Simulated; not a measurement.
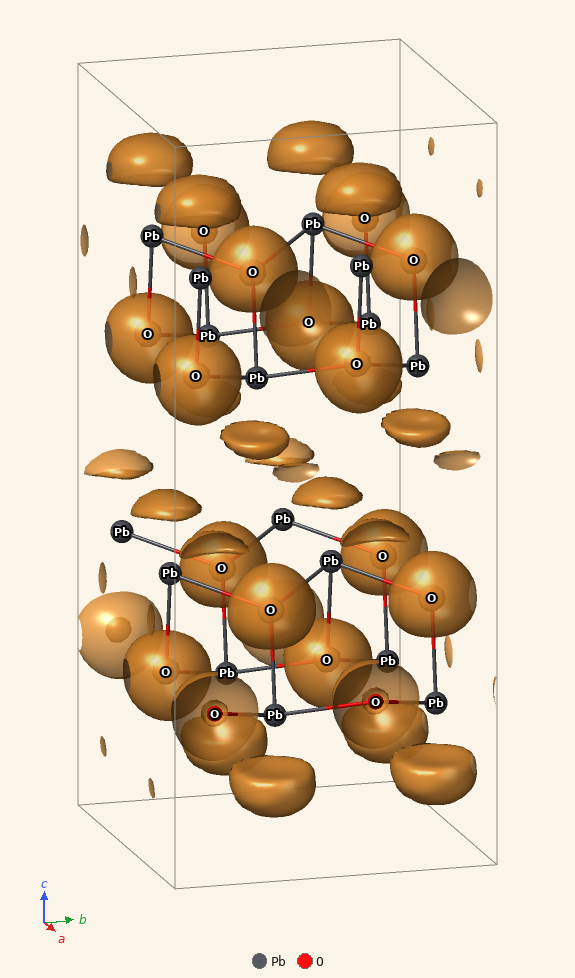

PbO (slab). Isosurface of the ELF at 0.6 (orange), seen slightly off an axis. Only the valence region is drawn (cores and ρ < 0.01 e/Å³ removed). Sticks mark near contacts.

The calculation used an electronic-structure code, DFT PBE+D3(BJ), scalar-relativistic, plane waves, PAW.

### Where are the electrons localised?

The ELF exceeds this value in four lobes on Pb, pointing away from the bonds (lone pairs) and four regions wrapped around O (the valence shell of each), counted in one cell of 8 atoms. Counts are for one cell; the picture repeats the cell along the surface.

Values along the shortest contacts:
Pb–O (2.24 Å): the ELF peaks at about 0.80 in the valence shell of O, 0.6 Å from its nucleus, and drops to about 0.20 between the two atoms. Pb–O (2.38 Å): the ELF is about 0.20 at the midpoint; no shared electron pair shows on this line.

### Does the calculation make it a metal, or give it a gap?

It is gapped, with a Kohn–Sham gap of 2.2 eV on the k-point mesh (the band edges may lie off the mesh, which would make the gap smaller).

Time and hardware: the PBE+D3(BJ) single point behind this (8 atoms in its input) took 34 s on one thread of Arm Neoverse V1, with a peak memory of 0.51 GiB. The command was `dft run input.yaml --threads 1 --pin off --max-ram 3072MiB --backend cpu --events-out ev --progress --plain --runs-dir out`. The host was shared with other jobs. The program was a development build.
